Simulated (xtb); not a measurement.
**C2H6BP (SMILES C#C[BH2-][PH3+]): GFN2-xTB**

What is the electronic atomisation energy of C2H6BP at GFN2-xTB? 

Program for the calculation: xtb 6.7.1.

5 further runs of the same task are left out: 5 set aside as unsound or not needed.

## (1) The molecule

The species is C2H6BP (10 atoms), meant as a singlet with charge 0. SMILES: `C#C[BH2-][PH3+]`. The shape is that of a GFN2-xTB optimisation.

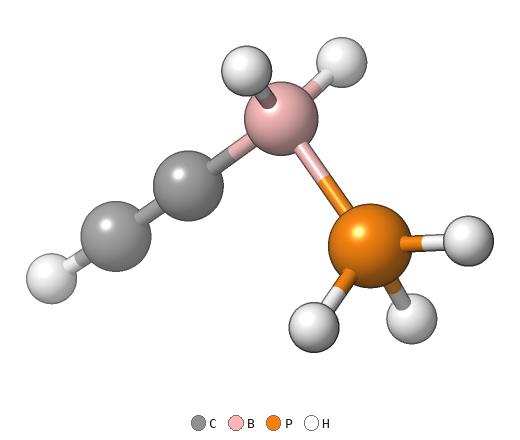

Viewed from a chosen angle; carbon grey, boron pink, phosphorus orange, hydrogen white.

## (2) Energy and gradient at GFN2-xTB

Contents of xcontrol:

```
$chrg 0
$spin 0
$end
```

Contents of coord:

```
$coord angs
    -1.7197800     0.9980200    -1.2395100  C
    -0.6033800     0.7836500    -0.8480100  C
     0.8513600     0.5225900    -0.3558200  B
     0.4746600    -0.8750000     0.9136500  P
    -2.6877200     1.2046500    -1.5975000  H
     1.3271600     1.4275200     0.2562700  H
     1.5684800     0.0546700    -1.1844800  H
    -0.1823100    -1.9918600     0.4310400  H
    -0.4272900    -0.5765900     1.9179700  H
     1.3988100    -1.5476500     1.7063900  H
$end
```

The run is started by

```sh
$ xtb coord --input xcontrol --grad --parallel 1 > run.log
```

Log:

```text
* xtb version 6.7.1
[...]
          :  # basis functions                  28          :
[...]
          :  # electrons                        22          :
[...]
          :  Hamiltonian                  GFN2-xTB          :
[...]
          :  net charge                          0          :
          :  unpaired electrons                  0          :
[...]
   *** convergence criteria satisfied after 12 iterations ***
[...]
         ::                     SUMMARY                     ::
         :::::::::::::::::::::::::::::::::::::::::::::::::::::
         :: total energy             -11.003504479250 Eh    ::
         :: gradient norm              0.000571577835 Eh/a0 ::
         :: HOMO-LUMO gap              4.697256618567 eV    ::
         ::.................................................::
         :: SCC energy               -11.205225148214 Eh    ::
         :: -> isotropic ES            0.035496505843 Eh    ::
         :: -> anisotropic ES          0.006354485099 Eh    ::
         :: -> anisotropic XC          0.011327039329 Eh    ::
         :: -> dispersion             -0.005707511333 Eh    ::
         :: repulsion energy           0.201720668964 Eh    ::
         :: add. restraining           0.000000000000 Eh    ::
         :: total charge               0.000000000000 e     ::
         :::::::::::::::::::::::::::::::::::::::::::::::::::::
[...]
        11        2.0000           -0.3709158             -10.0931 (HOMO)
        12                         -0.1982948              -5.3959 (LUMO)
[...]
     #   Z          covCN         q      C6AA      α(0)
     1   6 C        1.909    -0.121    34.480     9.483
     2   6 C        2.083    -0.104    33.771     9.388
     3   5 B        3.714     0.161    19.845     7.203
     4  15 P        4.085     0.046   158.207    22.594
     5   1 H        0.928     0.042     2.416     2.431
     6   1 H        0.931    -0.091     5.239     3.579
     7   1 H        0.931    -0.091     5.238     3.579
     8   1 H        0.977     0.053     2.280     2.360
     9   1 H        0.977     0.053     2.279     2.359
    10   1 H        0.977     0.050     2.307     2.374
[...]
molecular dipole:
                 x           y           z       tot (Debye)
 q only:        0.173      -0.858       0.847
   full:       -0.108      -1.062       0.995       3.710
molecular quadrupole (traceless):
[...]
          | TOTAL ENERGY              -11.003504479250 Eh   |
          | GRADIENT NORM               0.000571577835 Eh/α |
          | HOMO-LUMO GAP               4.697256618567 eV   |
           -------------------------------------------------
[...]
```

Standard error:

```text
normal termination of xtb
```

Wall time 0.038 s (1 thread of Intel Xeon 6975P-C (Granite Rapids), shared host).

## (3) The B atom: the energy at GFN2-xTB

Contents of mol.xyz:

```xyz
1
B
B      0.00000     0.00000     0.00000
```

Run the same way, it converges to -0.95244 Eh (log not shown).

## (4) The C atom: a single-point energy at GFN2-xTB

Contents of struc.xyz:

```xyz
1

C      0.000000     0.000000     0.000000
```

Run the same way, it converges to -1.79330 Eh (log not shown).

## (5) The H atom: a single-point energy at GFN2-xTB

Contents of input.inp:

```
$chrg 0
$spin 1
$end
```

Contents of input.xyz:

```xyz
1

H      0.00000     0.00000     0.00000
```

Run the same way, it converges to -0.39348 Eh (log not shown).

## (6) The P atom: the energy at GFN2-xTB

Contents of detailed.inp:

```
$chrg 0
$spin 3
$end
```

Contents of mol.xyz:

```xyz
1
P
P      0.00000000     0.00000000     0.00000000
```

Run the same way, it converges to -2.37418 Eh (log not shown).

## (7) Results

Level: GFN2-xTB.

```
                                quantity          value
                  molecule: total energy   -11.00350 Eh
                 molecule: dipole moment         3.71 D
                   molecule: HOMO energy      -10.09 eV
                   molecule: LUMO energy       -5.40 eV
                 molecule: HOMO–LUMO gap        4.70 eV
             molecule: dispersion energy  -14.99 kJ/mol
      molecule: largest force on an atom     0.021 eV/Å
molecule: mean polarisability (D4 model)     65.3 bohr³
                    B atom: total energy    -0.95244 Eh
                   B atom: dipole moment         0.00 D
     B atom: HOMO energy (partly filled)       -7.42 eV
                     B atom: LUMO energy       -7.42 eV
  B atom: mean polarisability (D4 model)     22.1 bohr³
                    C atom: total energy    -1.79330 Eh
                   C atom: dipole moment         0.00 D
     C atom: HOMO energy (partly filled)      -12.88 eV
                     C atom: LUMO energy      -12.88 eV
  C atom: mean polarisability (D4 model)     12.3 bohr³
                    H atom: total energy    -0.39348 Eh
                   H atom: dipole moment         0.00 D
     H atom: HOMO energy (partly filled)      -10.71 eV
  H atom: mean polarisability (D4 model)      5.0 bohr³
                    P atom: total energy    -2.37418 Eh
                   P atom: dipole moment         0.00 D
     P atom: HOMO energy (partly filled)       -9.77 eV
                     P atom: LUMO energy       -0.13 eV
           electronic atomisation energy      47.059 eV
```

The method runs without spin polarisation, so open shells lack the exchange term that lowers high spin: such energies come out too high. Taking the molecule apart into free atoms costs 47.06 eV (4541 kJ/mol), before zero-point energy and without spin-orbit coupling. Tight-binding and semi-empirical models aren't fitted to free atoms, so this value can be far from the true one.
